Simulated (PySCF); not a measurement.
**H$_{13}$NOSi$_{5}$: density, localisation and related maps**

The calculation's input:

```
{"job": {"kind": "nmr", "xc": "PBE0", "basis": "pcSseg-1"}, "charge": 0, "multiplicity": 1}
Si     1.995158    -0.609759     1.178158
Si     2.413932     0.919649    -0.555911
O      1.026231     1.276877    -1.401473
Si    -0.589138     0.971650    -1.568952
N     -1.201196    -0.030076    -0.271991
Si    -1.452940    -1.750327    -0.539780
Si    -1.807373     0.765839     1.176811
H      1.453675    -1.893851     0.636457
H      1.032148    -0.055222     2.177834
H      3.284507    -0.904042     1.880385
H      2.974833     2.184844     0.007653
H      3.419917     0.341334    -1.498147
H     -0.810703     0.258757    -2.857292
H     -1.300604     2.279507    -1.543314
H     -2.819548    -2.036372    -1.077346
H     -0.443371    -2.231721    -1.528344
H     -1.296509    -2.479964     0.752470
H     -0.974619     1.978092     1.436793
H     -1.721408    -0.176658     2.330205
H     -3.231831     1.194362     1.021152
```

Run with:

```sh
OMP_NUM_THREADS=1 python probes_run.py task.json out
```

Geometry: PBE0-D3(BJ)/def2-SVP.

All numbers below come from PBE0/pcSseg-1, SCF density, gas phase, non-relativistic (PySCF).

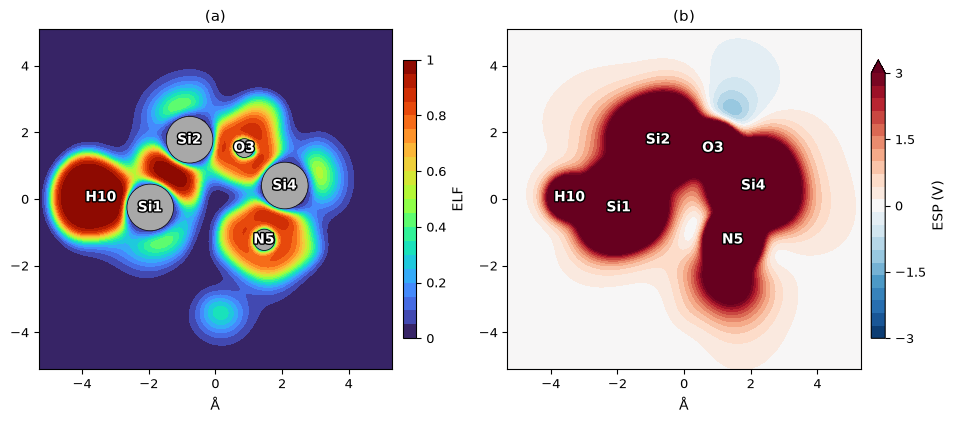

Figure 1. (a) ELF; (b) molecular electrostatic potential on the plane of atoms Si1, Si2 and O3. Grey discs cover the atomic cores in the ELF map.

> Read the bonding off the picture.

- The section cuts through Si, O, N and H sites.
- Si–O (1.65 Å): the ELF peaks at about 0.85 between the atoms: a shared but strongly polarised pair.
- Si–N (1.75 Å): the ELF peaks at about 0.90 between the atoms, as expected for a polar covalent bond.
- Si–Si (2.35 Å): the ELF peaks at about 1 between the atoms, as expected for localised, covalent bonding.
- Si–H (1.50 Å): the ELF climbs to about 1 towards the hydrogen, as it does in any bond to H.
- The ELF also peaks beside O3, away from the bonds: lone-pair regions.
- In this plane, outside the dense part of the molecule, the potential is most negative (−1.2 V) near O3.

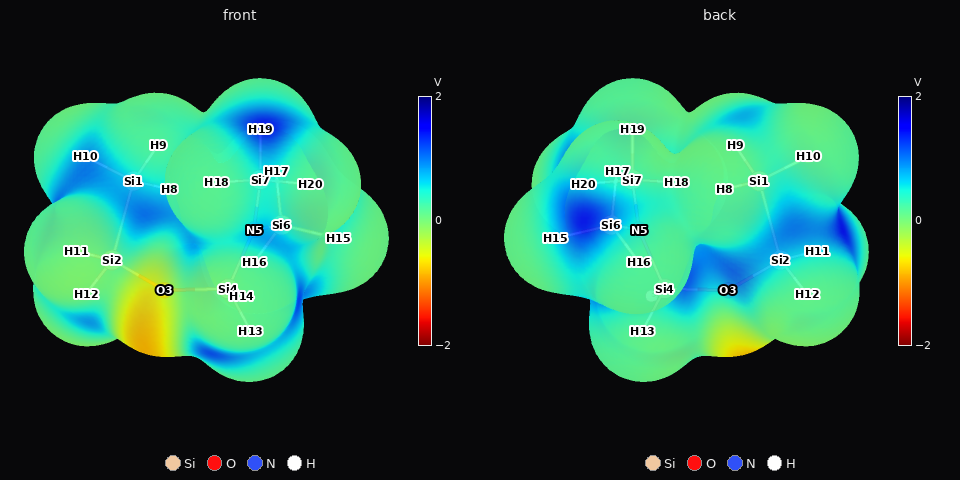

Figure 2. The electrostatic potential painted on the density surface at 0.002 e/bohr³, seen from the front and from behind; red is negative and blue positive.

> Which sites attract a positive test charge, and which a negative one?

A positive charge is drawn to the negative regions and a negative charge to the positive ones. The most negative region (about −0.8 V) lies over O3, the most positive (about +1.5 V) over Si2, Si6 and Si7.

> How polar is the molecule by this calculation?

Its dipole moment is 0.53 D.

Run time: the PBE0/pcSseg-1 NMR shielding run behind this (20 atoms in its input) took 58 s of wall time on one thread of Arm Neoverse V2, with a peak memory of 1 GiB. The host was shared with other jobs.
